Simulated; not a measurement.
# Au(100) / 5 layers LiH / Au(100) under bias

How much leaks through the barrier in Au(100) / 5 layers LiH / Au(100)?

Program: an electronic-structure code. Level of theory: plane-wave DFT, PBE+D3(BJ), PAW files; relaxation of a short slab with its lowest layers held; PAW set soft_1, in the first sound run; inputs show where later runs differ. Results are calculated unless marked as measured.

## Step 1: Starting point

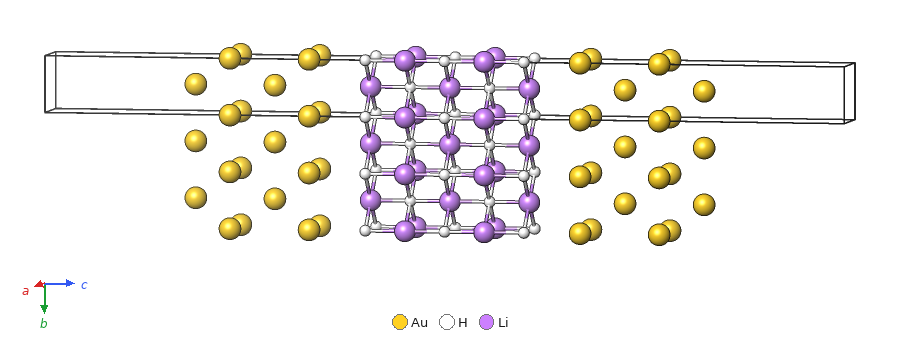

The cell as given, from the side, with the c axis across the page (gold yellow, hydrogen white, lithium purple). 1×3×1 cells are drawn. Some periodic images of atoms are drawn too.

The cell holds 18 atoms: 8 Au, 5 H and 5 Li. Its edges and angles: a = 2.884 Å, b = 2.884 Å, c = 41.210 Å, α = 90.0°, β = 90.0°, γ = 90.0°. It derives from LiH and Au. Vacuum lies along c.

## Step 2: Relaxing the junction's middle

The distances at the junction aren't known in advance. A short slab of four layers a side finds them cheaply; its lowest layers are held. D3(BJ) dispersion is added in case the barrier binds weakly; it also acts between the metal's atoms, where it tends to overbind.

File input.yaml:

```yaml
crystal:
  lattice:
    - [2.8837582304, 0.0, 0.0]
    - [0.0, 2.8837582304, 0.0]
    - [0.0, 0.0, 41.2102610648]
  atoms:
    - { symbol: Au, position: [0.5, 0.5, 0.1455948069] }
    - { symbol: Au, position: [0.0, 0.0, 0.1950758086] }
    - { symbol: Au, position: [0.5, 0.5, 0.2445568104] }
    - { symbol: Au, position: [0.0, 0.0, 0.2940378121] }
    - { symbol: H, position: [0.0, 0.0, 0.3644086354] }
    - { symbol: Li, position: [0.5, 0.5, 0.3644086354] }
    - { symbol: H, position: [0.5, 0.5, 0.4140049669] }
    - { symbol: Li, position: [0.0, 0.0, 0.4140049669] }
    - { symbol: H, position: [0.0, 0.0, 0.4636012983] }
    - { symbol: Li, position: [0.5, 0.5, 0.4636012983] }
    - { symbol: H, position: [0.5, 0.5, 0.5131976297] }
    - { symbol: Li, position: [0.0, 0.0, 0.5131976297] }
    - { symbol: H, position: [0.0, 0.0, 0.5627939612] }
    - { symbol: Li, position: [0.5, 0.5, 0.5627939612] }
    - { symbol: Au, position: [0.0, 0.0, 0.6331647845] }
    - { symbol: Au, position: [0.5, 0.5, 0.6826457862] }
    - { symbol: Au, position: [0.0, 0.0, 0.732126788] }
    - { symbol: Au, position: [0.5, 0.5, 0.7816077897] }
kpoints:
  mp_grid: { grid: [9, 9, 1] }
hamiltonian:
  xc: pbe
  dispersion: d3bj
  pseudopotentials: { kind: paw, paw: { folder: soft_1 } }
scf:
  occupations: { method: fermi_dirac, width: 0.1 }
relax:
  f_tol: 0.03
  max_steps: 80
  constraints: [{ sites: [0, 1] }]
output:
  write_potential: true
  write_density: true
  volumetric_format: npy
```

Launch:

```console
dft run input.yaml --threads 4 --pin off --max-ram 15360MiB --backend cpu --events-out ev --progress --plain --runs-dir out
```

Numbers of over 12 decimals in the logs are rounded to 6 here.

The program printed:

```text
Warning: crystal.symmetry: narrowed to the stabiliser of the relax constraints — unitary ops 16 → 8; lowered at sites 0, 1, 16, 17 (the operations that carried what is held of a site onto what its image site leaves free; the constrained walk keeps no symmetry that its constraints do not admit)
Engine: dft, x86_64-unknown-linux-gnu
Pseudopotentials: kind: paw
Pseudopotential: Au, paw, valence charge 19, recommended cutoff 420 eV (normal), soft_1/Au.paw
Pseudopotential: H, paw, valence charge 1, recommended cutoff 420 eV (normal), soft_1/H.paw
Pseudopotential: Li, paw, valence charge 3, recommended cutoff 420 eV (normal), soft_1/Li.paw
Functional definition: PBE
  parameter kappa = 0.804
  parameter beta = 0.066725
  exchange = pbe_x(kappa = kappa, mu = beta*pi^2/3)
  correlation = pbe_c(beta = beta)
Crystal: 18 atoms, lattice volume = 342.707 Å³
Basis set: ecut = 420 eV, 6653 PW (Γ), exchange–correlation on 40×40×576 points (8 copies of the dense FFT grid, shifted against one another)
Bands: 104, of which v1, the nominal top of the filled ones, is band 86 counted from 1 (85 counted from 0)
Symmetry: 8 space group operations
k-points: 15 of 81
Non-local potential: Au, projectors of the file, l = 0: 3, l = 1: 2, l = 2: 2, l = 3: 1
Non-local potential: H, projectors of the file, l = 0: 2, l = 1: 1
Non-local potential: Li, projectors of the file, l = 0: 3, l = 1: 2, l = 2: 1
PAW form: soft (Blöchl's): semilocal exchange-correlation on the pseudo side does not see the compensation charge
PAW one-centre angular grid: Au, 590 points (default); XC on 64 Gauss nodes
PAW one-centre angular grid: H, 110 points (default); XC on 64 Gauss nodes
PAW one-centre angular grid: Li, 110 points (default); XC on 96 Gauss nodes
Initial density: superposition of atomic densities (neutral atoms: chi_scale 0, normalization atom)
Initial wavefunctions: pseudopotential atomic-orbital guess
Functional: x = pbe(κ = 0.804, μ = 0.219515), c = pbe(β = 0.066725)
SCF iter   1: F=—  HF=-106329.755625 eV  |F-HF|=—  |Δ(HF+E_count)|=         —  Δρ=7.92e-2  dr2=5.62e2  ethr=3.10e-3  ⟨swp⟩=10.5  Hψ=7503  notcnv=0  defer=24
preconditioner: auto → LDOS  [metal: Δε(μ)=0.092 eV  Ē_g=6.489 eV  σ=0.100 eV  W_gap=0.21  n_scr=90 (ndim 8)  ℏωp=19.9 eV  f_vac=0.289  D(μ)=9.14/eV (n_scr^D=40)  β→1.0]
SCF iter   2: F=—  HF=-106322.652637 eV  |F-HF|=—  |Δ(HF+E_count)|=    7.10e0  Δρ=3.08e-2  dr2=2.38e1  ethr=3.10e-3  ⟨swp⟩=3.2  Hψ=3328  notcnv=0  defer=59
SCF iter   3: F=—  HF=-106322.267602 eV  |F-HF|=—  |Δ(HF+E_count)|=   3.85e-1  Δρ=3.56e-2  dr2=9.66e0  ethr=3.10e-3  ⟨swp⟩=2.7  Hψ=3346  notcnv=0  defer=81
SCF iter   4: F=—  HF=-106320.948938 eV  |F-HF|=—  |Δ(HF+E_count)|=    1.32e0  Δρ=4.21e-3  dr2=4.15e0  ethr=3.10e-3  ⟨swp⟩=2.1  Hψ=2745  notcnv=0  defer=81
SCF iter   5: F=—  HF=-106320.810269 eV  |F-HF|=—  |Δ(HF+E_count)|=   1.39e-1  Δρ=2.88e-3  dr2=2.34e0  ethr=2.41e-3  ⟨swp⟩=2.1  Hψ=1529  notcnv=0  defer=82
SCF iter   6: F=—  HF=-106320.642958 eV  |F-HF|=—  |Δ(HF+E_count)|=   1.67e-1  Δρ=2.73e-3  dr2=1.13e0  ethr=1.36e-3  ⟨swp⟩=2.1  Hψ=1872  notcnv=0  defer=76
SCF iter   7: F=—  HF=-106320.568551 eV  |F-HF|=—  |Δ(HF+E_count)|=   7.44e-2  Δρ=1.34e-3  dr2=4.46e-1  ethr=6.59e-4  ⟨swp⟩=2.1  Hψ=1727  notcnv=0  defer=85
SCF iter   8: F=—  HF=-106320.517145 eV  |F-HF|=—  |Δ(HF+E_count)|=   5.14e-2  Δρ=5.27e-4  dr2=2.61e-2  ethr=2.59e-4  ⟨swp⟩=1.9  Hψ=1904  notcnv=0  defer=99
SCF iter   9: F=—  HF=-106320.513472 eV  |F-HF|=—  |Δ(HF+E_count)|=   3.67e-3  Δρ=2.85e-4  dr2=1.99e-3  ethr=1.52e-5  ⟨swp⟩=1.9  Hψ=2263  notcnv=0  defer=102
SCF iter  10: F=—  HF=-106320.513293 eV  |F-HF|=—  |Δ(HF+E_count)|=   1.79e-4  Δρ=1.36e-4  dr2=2.22e-4  ethr=1.16e-6  ⟨swp⟩=1.9  Hψ=2086  notcnv=0  defer=103
SCF iter  11: F=-106320.513256 eV  HF=-106320.513260 eV  |F-HF|=3.88e-6  |Δ(HF+E_count)|=   3.27e-5  Δρ=2.73e-5  dr2=5.88e-6  ethr=1.31e-8  ⟨swp⟩=10.6  Hψ=13390  notcnv=0
SCF 1 converged in 11 iterations: F = -106320.513256 eV  dr2 = 5.88e-6
  greatest PAW one-centre occupation: 1.000 electrons in one spin orbital (limit 2), on the Au atom at site 3 (counted from 0), in its partial waves of l = 0
relax step   1: F+E_penalty+E_count = -106320.51325623 eV  Δ(F+E_penalty+E_count) = +0.000e0 eV  max|allowed force component| = 5.391e-1 eV/Å  Δτ_max = 0.0000 Å  (11 SCF iters, dr2 threshold 2.25e-5 eV, accepted)
Initial density: handed on by an earlier stage of this run
Initial wavefunctions: those handed on with the density
iter 1 solved again at ethr=9.92e-5 eV; its pass at ethr=3.10e-3 eV (dr2=1.71e-1 eV) is discarded
SCF iter   1: F=—  HF=-106320.711598 eV  |F-HF|=—  |Δ(HF+E_count)|=         —  Δρ=5.41e-3  dr2=1.84e-1  ethr=9.92e-5  ⟨swp⟩=1.5  Hψ=5632  notcnv=0  defer=110
preconditioner: auto → LDOS  [metal: Δε(μ)=0.032 eV  Ē_g=8.452 eV  σ=0.100 eV  W_gap=0.08  n_scr=90 (ndim 8)  ℏωp=19.9 eV  f_vac=0.286  D(μ)=2.80/eV (n_scr^D=14)  β→1.0]
SCF iter   2: F=—  HF=-106320.704713 eV  |F-HF|=—  |Δ(HF+E_count)|=   6.89e-3  Δρ=3.42e-3  dr2=9.68e-2  ethr=9.92e-5  ⟨swp⟩=2.0  Hψ=2584  notcnv=0  defer=110
SCF iter   3: F=—  HF=-106320.683237 eV  |F-HF|=—  |Δ(HF+E_count)|=   2.15e-2  Δρ=9.82e-4  dr2=7.61e-3  ethr=5.63e-5  ⟨swp⟩=2.1  Hψ=2672  notcnv=0  defer=112
SCF iter   4: F=—  HF=-106320.681923 eV  |F-HF|=—  |Δ(HF+E_count)|=   1.31e-3  Δρ=2.52e-4  dr2=3.15e-4  ethr=4.42e-6  ⟨swp⟩=2.1  Hψ=2305  notcnv=0  defer=113
SCF iter   5: F=-106320.681858 eV  HF=-106320.681861 eV  |F-HF|=3.06e-6  |Δ(HF+E_count)|=   6.13e-5  Δρ=5.12e-5  dr2=1.59e-5  ethr=1.06e-8  ⟨swp⟩=10.6  Hψ=13724  notcnv=0
SCF 2 converged in 5 iterations: F = -106320.681858 eV  dr2 = 1.59e-5
  greatest PAW one-centre occupation: 1.000 electrons in one spin orbital (limit 2), on the Au atom at site 2 (counted from 0), in its partial waves of l = 0
relax step   2: F+E_penalty+E_count = -106320.68185827 eV  Δ(F+E_penalty+E_count) = -1.686e-1 eV  max|allowed force component| = 1.814e-1 eV/Å  Δτ_max = 0.1947 Å  (5 SCF iters, dr2 threshold 1.82e-5 eV, accepted)
SCF iter   1: F=—  HF=-106320.894453 eV  |F-HF|=—  |Δ(HF+E_count)|=         —  Δρ=7.17e-3  dr2=5.43e-1  ethr=1.64e-3  ⟨swp⟩=4.7  Hψ=4488  notcnv=0  defer=91
preconditioner: auto → LDOS  [metal: Δε(μ)=0.049 eV  Ē_g=8.414 eV  σ=0.100 eV  W_gap=0.12  n_scr=90 (ndim 8)  ℏωp=19.9 eV  f_vac=0.289  D(μ)=2.81/eV (n_scr^D=14)  β→1.0]
SCF iter   2: F=—  HF=-106320.847794 eV  |F-HF|=—  |Δ(HF+E_count)|=   4.67e-2  Δρ=3.86e-3  dr2=7.89e-2  ethr=3.16e-4  ⟨swp⟩=2.0  Hψ=2692  notcnv=0  defer=111
SCF iter   3: F=—  HF=-106320.828852 eV  |F-HF|=—  |Δ(HF+E_count)|=   1.89e-2  Δρ=1.68e-3  dr2=1.81e-2  ethr=4.59e-5  ⟨swp⟩=2.0  Hψ=2731  notcnv=0  defer=111
[...]
relax step  10: F+E_penalty+E_count = -106321.40050503 eV  Δ(F+E_penalty+E_count) = -5.988e-2 eV  max|allowed force component| = 1.308e-1 eV/Å  Δτ_max = 0.1958 Å  (7 SCF iters, dr2 threshold 7.34e-6 eV, accepted)
relax step  11: F+E_penalty+E_count = -106321.46676755 eV  Δ(F+E_penalty+E_count) = -6.626e-2 eV  max|allowed force component| = 8.883e-2 eV/Å  Δτ_max = 0.1939 Å  (7 SCF iters, dr2 threshold 1.46e-5 eV, accepted)
relax step  12: F+E_penalty+E_count = -106321.52297278 eV  Δ(F+E_penalty+E_count) = -5.621e-2 eV  max|allowed force component| = 7.075e-2 eV/Å  Δτ_max = 0.1943 Å  (8 SCF iters, dr2 threshold 3.64e-6 eV, accepted)
relax step  13: F+E_penalty+E_count = -106321.56723211 eV  Δ(F+E_penalty+E_count) = -4.426e-2 eV  max|allowed force component| = 8.038e-2 eV/Å  Δτ_max = 0.1961 Å  (8 SCF iters, dr2 threshold 2.31e-6 eV, accepted)
relax step  14: F+E_penalty+E_count = -106321.59307617 eV  Δ(F+E_penalty+E_count) = -2.584e-2 eV  max|allowed force component| = 1.345e-1 eV/Å  Δτ_max = 0.1931 Å  (8 SCF iters, dr2 threshold 4.10e-6 eV, accepted)
relax step  15: F+E_penalty+E_count = -106321.61673866 eV  Δ(F+E_penalty+E_count) = -2.366e-2 eV  max|allowed force component| = 5.979e-2 eV/Å  Δτ_max = 0.1944 Å  (6 SCF iters, dr2 threshold 1.81e-5 eV, accepted)
relax step  16: F+E_penalty+E_count = -106321.61862094 eV  Δ(F+E_penalty+E_count) = -1.882e-3 eV  max|allowed force component| = 1.685e-1 eV/Å  Δτ_max = 0.1942 Å  (8 SCF iters, accepted)
relax step  17: F+E_penalty+E_count = -106321.62312703 eV  Δ(F+E_penalty+E_count) = -4.506e-3 eV  max|allowed force component| = 4.901e-2 eV/Å  Δτ_max = 0.1155 Å  (7 SCF iters, dr2 threshold 5.60e-6 eV, accepted)
SCF iter   1: F=—  HF=-106321.635280 eV  |F-HF|=—  |Δ(HF+E_count)|=         —  Δρ=3.22e-3  dr2=4.26e-2  ethr=3.06e-4  ⟨swp⟩=4.3  Hψ=3390  notcnv=0  defer=104
preconditioner: auto → LDOS  [metal: Δε(μ)=0.075 eV  Ē_g=8.543 eV  σ=0.100 eV  W_gap=0.19  n_scr=90 (ndim 8)  ℏωp=19.9 eV  f_vac=0.346  D(μ)=2.86/eV (n_scr^D=16)  β→1.0]
SCF iter   2: F=—  HF=-106321.631840 eV  |F-HF|=—  |Δ(HF+E_count)|=   3.44e-3  Δρ=1.96e-3  dr2=3.40e-2  ethr=2.47e-5  ⟨swp⟩=2.8  Hψ=3135  notcnv=0  defer=103
SCF iter   3: F=—  HF=-106321.624883 eV  |F-HF|=—  |Δ(HF+E_count)|=   6.96e-3  Δρ=4.67e-4  dr2=1.50e-3  ethr=1.97e-5  ⟨swp⟩=2.0  Hψ=2642  notcnv=0  defer=103
SCF iter   4: F=—  HF=-106321.624620 eV  |F-HF|=—  |Δ(HF+E_count)|=   2.62e-4  Δρ=1.44e-4  dr2=2.33e-4  ethr=8.72e-7  ⟨swp⟩=3.0  Hψ=3175  notcnv=0  defer=103
SCF iter   5: F=—  HF=-106321.624597 eV  |F-HF|=—  |Δ(HF+E_count)|=   2.28e-5  Δρ=4.84e-5  dr2=3.10e-5  ethr=1.35e-7  ⟨swp⟩=2.1  Hψ=2164  notcnv=0  defer=103
SCF iter   6: F=—  HF=-106321.624601 eV  |F-HF|=—  |Δ(HF+E_count)|=   3.99e-6  Δρ=1.14e-5  dr2=1.63e-6  ethr=1.80e-8  ⟨swp⟩=2.1  Hψ=2276  notcnv=0  defer=105
SCF iter   7: F=—  HF=-106321.624601 eV  |F-HF|=—  |Δ(HF+E_count)|=   3.81e-8  Δρ=4.45e-6  dr2=2.65e-7  ethr=9.47e-10  ⟨swp⟩=2.1  Hψ=2185  notcnv=0  defer=105
SCF iter   8: F=-106321.624602 eV  HF=-106321.624602 eV  |F-HF|=3.74e-9  |Δ(HF+E_count)|=   1.69e-7  Δρ=1.12e-6  dr2=8.17e-9  ethr=5.81e-11  ⟨swp⟩=9.5  Hψ=10325  notcnv=0
SCF 18 converged in 8 iterations: F = -106321.624602 eV  dr2 = 8.17e-9
relax step  18: F+E_penalty+E_count = -106321.62460158 eV  Δ(F+E_penalty+E_count) = -1.475e-3 eV  max|allowed force component| = 1.350e-2 eV/Å  Δτ_max = 0.0661 Å  (8 SCF iters, accepted)
NSCF: frozen V_eff on 15 k-points
the band table was solved once a step of the walk had ended and its energy, with any forces and stress, was formed, with the checks that follow a solve (8053 applications of the Hamiltonian). They found nothing against the state; the energy, forces and stress were not computed again (output.eigenvalues in the input reference)
WARN: The input density's exchange-correlation potential varies sharply where the density is thin. Do not read a vacuum level from v_tot or v_xc, or from such a field of the output density. On a cell that repeats whose density bears no net charge and no dipole along the vacuum's axis use v_es (v_loc + v_h of the components); under efield.dipole_correction with no amplitude use v_es + v_field, which holds any external [...]
SCF converged after 8 iterations
Free energy (F): -106321.624602 eV
Harris-Foulkes:  -106321.624602 eV  (|F-HF|=3.74e-9)
Internal energy: -106321.532654 eV  (E = F + TS)
E sigma→0 (E₀):  -106321.578628 eV
Entropy (-TS):   -0.091947 eV (-5.108 meV/atom)
Fermi energy:    7.010907 eV
--- Per-component energies (eV) ---
  E_band       = -4083.372580
  E_kinetic    = 4776.646610
  E_local      = -236082.681106  (includes V_loc(G=0)·N_el)
  E_nonlocal   = 688.869116
  E_hartree    = 116002.519121
  E_xc         = -1813.394509
  E_vxc        = -2209.232949  (∫ρ·V_xc dr)
  E_paw        = -77976.912326  (= ΣΔE_a)
  E_vpaw       = -3262.034738  (= ΣTr[D̂ρ^β])
  E_aug_tail   = 0.010259  (compensation charges beyond the density's cutoff)
  E_ewald      = 88089.577282
  E_disp       = -6.167101  (pairwise vdW)
  E_smearing   = -0.091947  (= −TS)
  E_closure    = 0.000000  (closes the sum)
  Σ components = -106321.624602   (vs F -106321.624602, Δ=0.00e0)
--- Forces (eV/Å), atoms counted from 1 ---
  atom   1  Au    -0.00000000     0.00000000    -0.13103751
  atom   2  Au    -0.00000000     0.00000000     0.13054479
  atom   3  Au     0.00000000     0.00000000     0.00996958
  atom   4  Au     0.00000000     0.00000000    -0.01349930
  atom   5  H      0.00000000     0.00000000     0.00172224
  atom   6  Li    -0.00000000     0.00000000     0.00478467
  atom   7  H      0.00000000     0.00000000     0.00152811
  atom   8  Li     0.00000000     0.00000000    -0.00540408
  atom   9  H      0.00000000     0.00000000    -0.00735820
  atom  10  Li     0.00000000     0.00000000     0.00381725
  atom  11  H      0.00000000     0.00000000     0.00426920
  atom  12  Li     0.00000000     0.00000000    -0.00109451
  atom  13  H      0.00000000     0.00000000    -0.00015853
  atom  14  Li    -0.00000000     0.00000000     0.00458591
  atom  15  Au    -0.00000000     0.00000000     0.00722865
  atom  16  Au    -0.00000000     0.00000000    -0.00347242
  atom  17  Au    -0.00000000     0.00000000    -0.00604817
  atom  18  Au    -0.00000000     0.00000000    -0.00033478
  max |Σ_I F_I| component: 4.29e-5 eV/Å
--- Band table (eV; the first three rows and the last of 15) ---
  k-point 0: bands = [... 82 lower, 5.1499, 5.1499, 5.1558, 5.1558, 5.1655, 5.1834, 6.9648, 7.3520, ... 14 higher]
  k-point 1: bands = [... 82 lower, 5.0286, 5.0409, 5.2163, 5.2216, 5.3792, 5.5447, 7.3518, 7.7993, ... 14 higher]
  k-point 2: bands = [... 82 lower, 4.9171, 4.9232, 5.1946, 5.1947, 6.0812, 6.2192, 8.1891, 8.4875, ... 14 higher]
  k-point 14: bands = [... 82 lower, 7.7411, 7.8010, 7.8184, 8.3750, 8.4610, 8.9243, 9.2580, 9.6089, ... 14 higher]
--- Relaxed structure (18 steps of the walk, 18 accepted, 0 SCFs on fresh bases) ---
  F+E_penalty+E_count = -106321.62460158 eV   max|allowed force component| = 1.350e-2 eV/Å
  atoms:
    - { symbol: Au, position: [0.5, 0.5, 0.1455948069] }
    - { symbol: Au, position: [0.0, 0.0, 0.1950758086] }
    - { symbol: Au, position: [0.5, 0.5, 0.245566] }
    - { symbol: Au, position: [0, 0.0, 0.296099] }
    - { symbol: H, position: [0, 0.0, 0.341093] }
    - { symbol: Li, position: [0.5, 0.5, 0.339402] }
    - { symbol: H, position: [0.5, 0.5, 0.386890] }
    - { symbol: Li, position: [0, 0.0, 0.387775] }
    - { symbol: H, position: [0, 0.0, 0.433925] }
    - { symbol: Li, position: [0.5, 0.5, 0.433879] }
    - { symbol: H, position: [0.5, 0.5, 0.480839] }
    - { symbol: Li, position: [0, 0.0, 0.480027] }
    - { symbol: H, position: [0, 0.0, 0.526666] }
    - { symbol: Li, position: [0.5, 0.5, 0.528306] }
    - { symbol: Au, position: [0, 0.0, 0.571690] }
    - { symbol: Au, position: [0.5, 0.5, 0.622223] }
    - { symbol: Au, position: [0, 0.0, 0.672726] }
    - { symbol: Au, position: [0.5, 0.5, 0.722955] }
```

Wall time 1.9 min (4 threads of Intel Xeon 6975P-C (Granite Rapids), shared host); peak memory 1.2 GiB.

The steps of the relaxation:

```
step  energy less that of the first step (eV)  largest force component (eV/Å)
   1                                   0.0000                          0.5391
   2                                  -0.1686                          0.1814
   3                                  -0.3122                          0.1762
   4                                  -0.4688                          0.2085
   5                                  -0.5784                          0.3732
   6                                  -0.6672                          0.1892
   7                                  -0.7235                          0.1937
   8                                  -0.7803                          0.1173
   9                                  -0.8274                          0.1414
  10                                  -0.8872                          0.1308
  11                                  -0.9535                          0.0888
  12                                  -1.0097                          0.0707
  13                                  -1.0540                          0.0804
  14                                  -1.0798                          0.1345
  15                                  -1.1035                          0.0598
  16                                  -1.1054                          0.1685
  17                                  -1.1099                          0.0490
  18                                  -1.1113                          0.0135
```

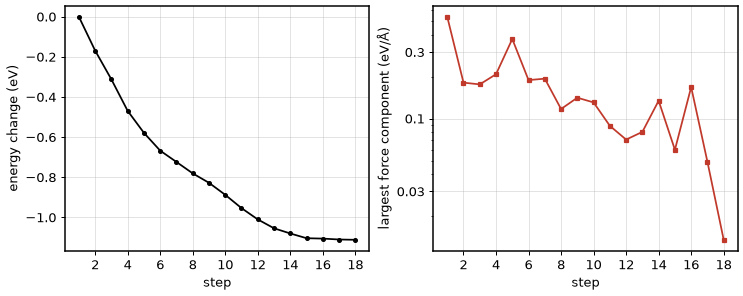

Energy and largest force along the relaxation.

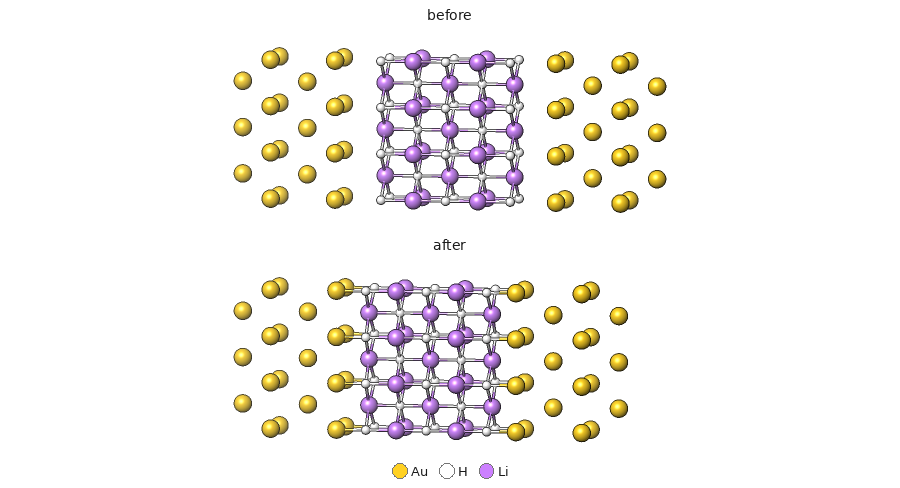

Before and after, at one scale.

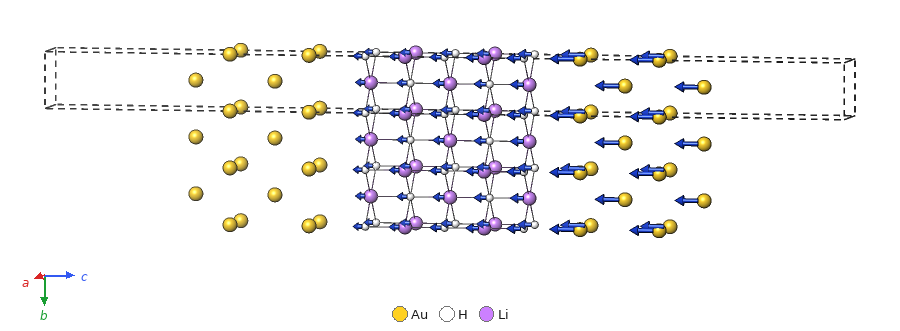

Displacements in the relaxation, scaled; the longest in the cell stands for 2.53 Å. 1×3×1 cells are drawn. Some periodic images of atoms are drawn too.

The atoms that moved most (Å):

```
atom     dx     dy      dz  length
Au15  0.000  0.000  -2.533   2.533
Au16  0.000  0.000  -2.490   2.490
Au17  0.000  0.000  -2.448   2.448
Au18  0.000  0.000  -2.417   2.417
 H13  0.000  0.000  -1.489   1.489
Li14  0.000  0.000  -1.421   1.421
Li12  0.000  0.000  -1.367   1.367
 H11  0.000  0.000  -1.334   1.334
```

This step gave:

| Property | Result |
| --- | --- |
| free energy | -106321.6246 eV |
| energy at zero smearing | -106321.5786 eV |
| Fermi energy | 7.011 eV |

One spacing between layers goes from 2.90 Å at the start to 1.78 Å. The largest force component on a free atom ends at 0.013 eV/Å, under the tolerance of 0.03, after 18 steps.

[end of part 1 of 2]

[Logs are printed without paths, hosts, clocks, repeated set-up lines and the standing remarks that a program may print on its own settings, such as how far it seeks lower states.]

[Hosts, paths, dates, database ids (printed as entryN), source tags and the programs' standing remarks are cut or masked in the printed files.]
